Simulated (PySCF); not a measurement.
Run report: C$_{9}$H$_{12}$, single-point calculation

The run: single-point calculation of C$_{9}$H$_{12}$ (2-ethyltoluene). Method and program: PBE/def2-SVP, RKS (PySCF 2.14.0).

The geometry comes from this level: PBE0-D4/def2-TZVP.

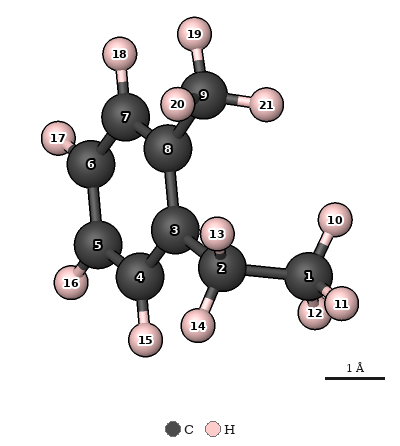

*The structure as given in the input (ball-and-stick view, seen at a tilt; atoms are numbered from 1 in the order of the input).*

Bond lengths as drawn: C–C 1.38 to 1.53 Å and C–H 1.08 to 1.09 Å.

**Results in brief**

| quantity | value |
| --- | --- |
| outcome | converged |
| total energy | −349.461249 hartree |
| basis functions | 186 |
| HOMO | −5.73 eV |
| LUMO | −0.80 eV |
| dipole moment | 0.66 D |
| hardware | 1 thread of Intel Xeon @ 2.70GHz, 189 GiB of memory available, shared host |
| wall time | 2.1 min |
| peak memory | 1.8 GiB |

**Input file (job.py)**
```python
from pyscf import gto, dft

mol = gto.Mole()
mol.atom = [
    ('C', (1.640460, -0.621380, -1.831290)),
    ('C', (1.015440, -1.271030, -0.599660)),
    ('C', (-0.159610, -0.495260, -0.075800)),
    ('C', (-1.435370, -0.790400, -0.544490)),
    ('C', (-2.546330, -0.076260, -0.125640)),
    ('C', (-2.387530, 0.956060, 0.783670)),
    ('C', (-1.121790, 1.255950, 1.261570)),
    ('C', (0.001030, 0.546930, 0.846870)),
    ('C', (1.348800, 0.896990, 1.403360)),
    ('H', (1.985430, 0.392310, -1.614870)),
    ('H', (2.495250, -1.199130, -2.191230)),
    ('H', (0.911150, -0.551620, -2.641540)),
    ('H', (1.774360, -1.381530, 0.179640)),
    ('H', (0.687530, -2.282510, -0.856380)),
    ('H', (-1.556780, -1.603860, -1.253640)),
    ('H', (-3.529940, -0.327840, -0.505570)),
    ('H', (-3.245000, 1.525220, 1.124140)),
    ('H', (-0.997190, 2.061930, 1.977900)),
    ('H', (1.281840, 1.766330, 2.058580)),
    ('H', (1.767160, 0.072150, 1.988280)),
    ('H', (2.071080, 1.126960, 0.616090)),
]
mol.max_memory = 1860
mol.basis = 'def2-svp'
mol.verbose = 3
mol.build()

mf = dft.RKS(mol, xc='pbe')
mf.conv_tol = 1e-10
mf.grids.level = 5
mf.kernel()
if not mf.converged:
    mf = mf.newton().run(mf.mo_coeff, mf.mo_occ)

energy = mf.e_tot
print('E(%s) = %.9f' % ('PBE', energy))
```

Command:
```bash
OMP_NUM_THREADS=1 python job.py
```

**The program's output**
```
converged SCF energy = -349.461248835024
E(PBE) = -349.461248835
```

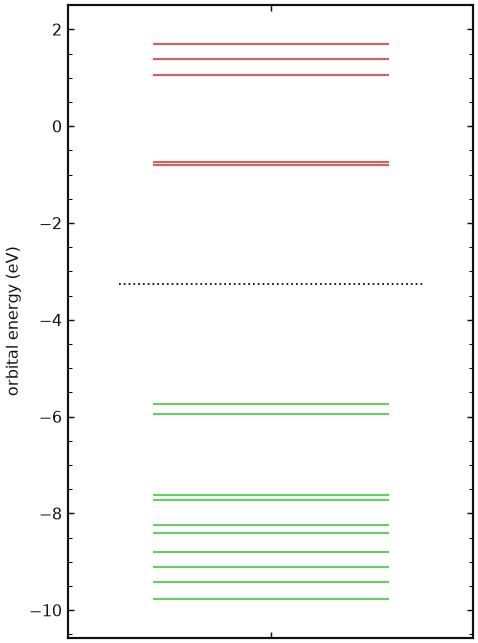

*Orbital energies near the frontier; the dotted line parts filled from empty levels, and levels within 0.02 eV of each other stand side by side.*

Highest filled −5.73 eV, lowest empty −0.80 eV, 4.93 eV apart.
